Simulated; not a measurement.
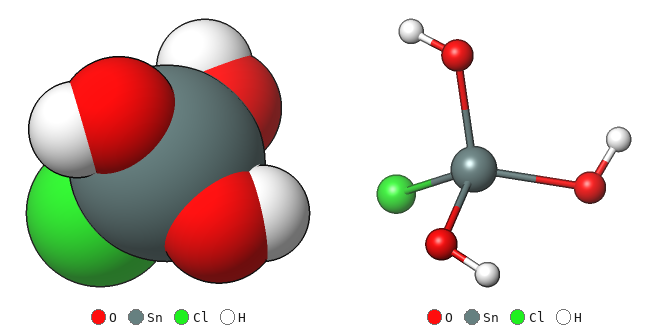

Both panels show the same species.

The geometry was computed by an optimisation with PBE0-D4/def2-TZVP.

Identify the structure.

It has 8 atoms: 1 chlorine, 3 hydrogen, 3 oxygen and 1 tin (ClH3O3Sn). Its SMILES string is `[OH][Sn]([OH])([OH])[Cl]`. Coordination: 3 O bent; 1 Sn tetrahedral.

More results for the same structure follow; atom numbers are the same in all pictures, views and colours differ.

Shape

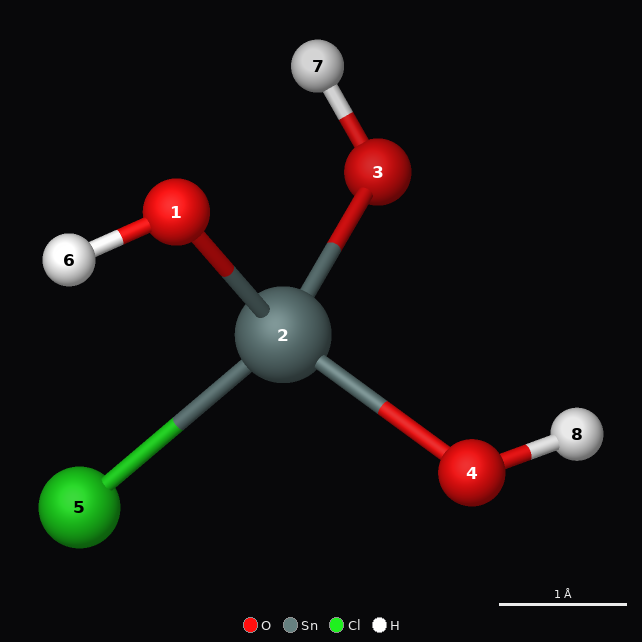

Give these bond angles: Sn2–O1–H6, O1–Sn2–O3, O1–Sn2–O4, O1–Sn2–Cl5, O3–Sn2–O4, O3–Sn2–Cl5, O4–Sn2–Cl5, Sn2–O3–H7, Sn2–O4–H8.

```
     angle  degrees
 Sn2–O1–H6    112.7
 O1–Sn2–O3    108.6
 O1–Sn2–O4    113.0
O1–Sn2–Cl5    107.2
 O3–Sn2–O4    105.6
O3–Sn2–Cl5    113.6
O4–Sn2–Cl5    109.0
 Sn2–O3–H7    113.0
 Sn2–O4–H8    111.5
```

Electronic properties

Properties computed with RKS HSE06 (plane-wave form)-D4/def2-TZVPP, core potentials on Sn.

Computed properties:

- HOMO energy (Kohn–Sham orbital): −8.89 eV
- LUMO energy (Kohn–Sham orbital): −2.38 eV
- HOMO–LUMO gap: 6.51 eV
- dispersion correction: −15.0 kJ/mol

Vibrations

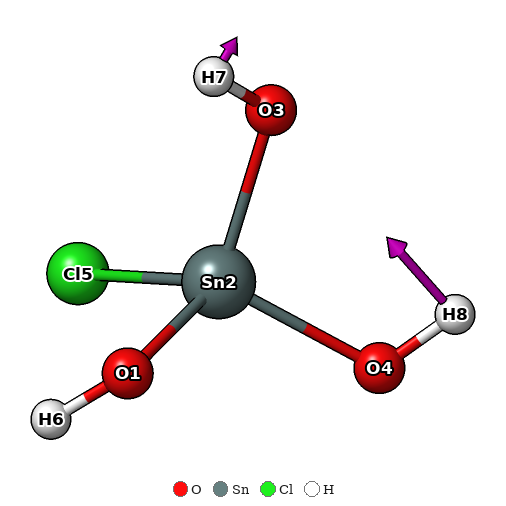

The arrows show one normal mode. Harmonic vibrations computed with RKS PBE0-D4/def2-TZVP, core potentials on Sn at a stationary point of the same level.

What kind of motion is it?

Answer. Mostly H–O–Sn bending.

Estimate its harmonic wavenumber.

Answer. 893 cm⁻¹; it is mode 15 of 18 counted from the lowest.

Dipole moment

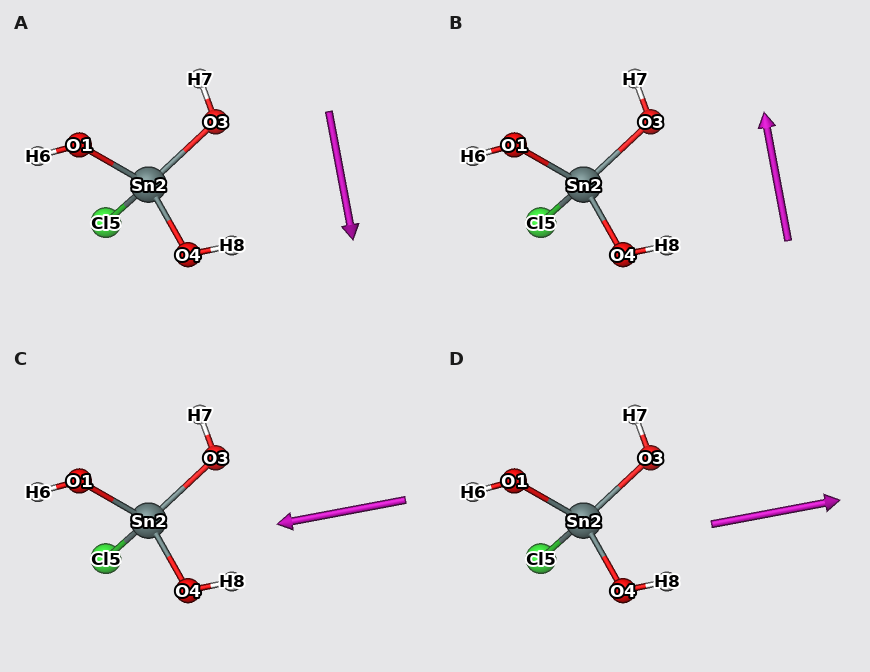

The same molecule four times, each with an arrow. Properties computed with RKS ωB97M-V/def2-TZVPP, core potentials on Sn.

Which arrow points along the dipole moment, from the negative to the positive end?

Answer. B. The dipole moment is 1.34 D; it points from the side of O4, H8 to the side of H7 (the outermost atoms at the two ends).

Run times: 4 timed runs behind this (inputs of 8 atoms) took 2.6 s to 2.2 min of wall time each, on 4 threads of Arm Neoverse V2. Among them: wB97M-V/def2-TZVPP single point, 9 s; PBE0-D4/def2-TZVP relaxation, 40 s; PBE0-D4/def2-TZVP vibrational analysis, 2.2 min. Launch command: `dft run in.yaml --threads 4 --pin off --events-out ev --progress --plain --max-ram 10444MiB`. The times give a sense of scale, and aren't a controlled comparison. The hosts were shared, and the program was a development build.
